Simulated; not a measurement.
CH₄ClNO₂W (SMILES C[N]=[W](=[O])([OH])[Cl])

Input file:

```
crystal:
  periodic: [false, false, false]
  atoms:
    - {symbol: C, position_ang: [-1.621558, 1.386041, 1.468054]}
    - {symbol: Cl, position_ang: [-2.643777, 0.041775, -2.664593]}
    - {symbol: N, position_ang: [-1.609353, 0.445492, 0.407501]}
    - {symbol: O, position_ang: [-3.752608, -1.282708, 0.149408]}
    - {symbol: O, position_ang: [-1.076519, -2.290907, -0.514418]}
    - {symbol: W, position_ang: [-2.273527, -0.833657, -0.567861]}
    - {symbol: H, position_ang: [-0.718329, 1.275384, 2.091479]}
    - {symbol: H, position_ang: [-2.510244, 1.266864, 2.113024]}
    - {symbol: H, position_ang: [-1.620138, 2.412240, 1.063208]}
    - {symbol: H, position_ang: [-0.217347, -2.338508, -0.083238]}
basis:
  gaussian: {orbitals: def2-SVPD}
hamiltonian: {xc: {name: PBE0}}
output: {forces: true, orbitals: {seedname: orbitals}}
```

Run with:

```sh
dft run input.yaml --threads 2 --pin off --max-ram 6090MiB --events-out events.jsonl --progress --plain --runs-dir runs
```

Geometry: PBE0-D4/def2-SVP; core potentials replace the inner electrons of W.

These are results of isolated molecule in a Gaussian basis; Kohn-Sham density functional theory, functional PBE0, not measurements.

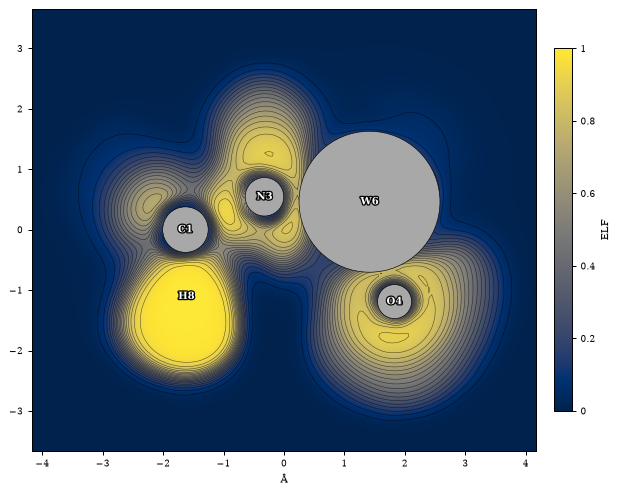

Figure 1. Electron localisation function on the plane of atoms N3, W6 and O4. Grey discs cover the atomic cores.

**What does the map show?**

The section cuts through C, N, O, W and H sites. C–N (1.42 Å): the ELF peaks at about 0.95 between the atoms, as expected for localised, covalent bonding. W–O (1.70 Å): the ELF peaks at about 0.80 in the valence shell of O, 0.5 Å from its nucleus, and drops to about 0.40 between the two atoms. W–N (1.74 Å): the ELF peaks at about 0.75 in the valence shell of N, 0.5 Å from its nucleus, and drops to about 0.35 between the two atoms. C–H (1.10 Å): the ELF climbs to about 1 towards the hydrogen, as it does in any bond to H; a covalent bond by its length.

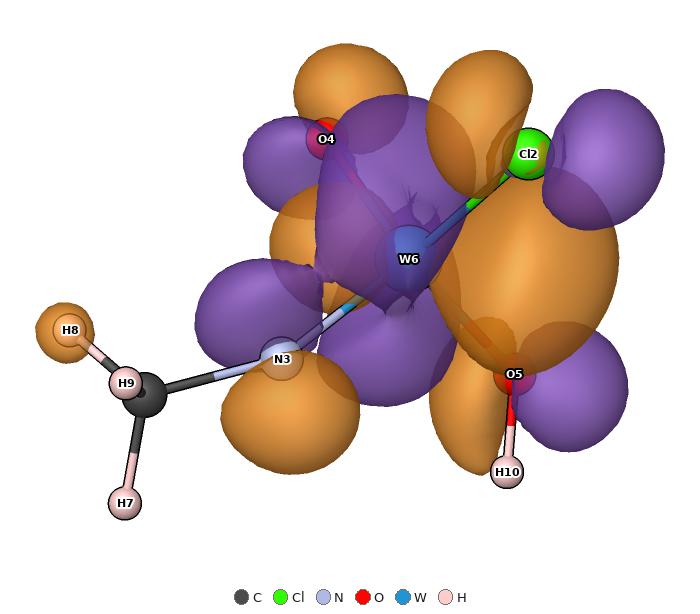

Figure 2. The LUMO at ±0.1 Å⁻³ᐟ² (orange and purple are the two phases), seen at a tilt.

**Describe this orbital and give its energy.**

By Hirshfeld shares it lies mainly on W6 (about 60 %), Cl2 (about 10 %), O5 (about 10 %), N3 (about 10 %) and O4 (about 5 %). Its energy is −1.80 eV.

The run behind this (10 atoms in its input) took 8.4 s of wall time on 2 threads of Arm Neoverse V2. The host was shared, and the program was a development build.
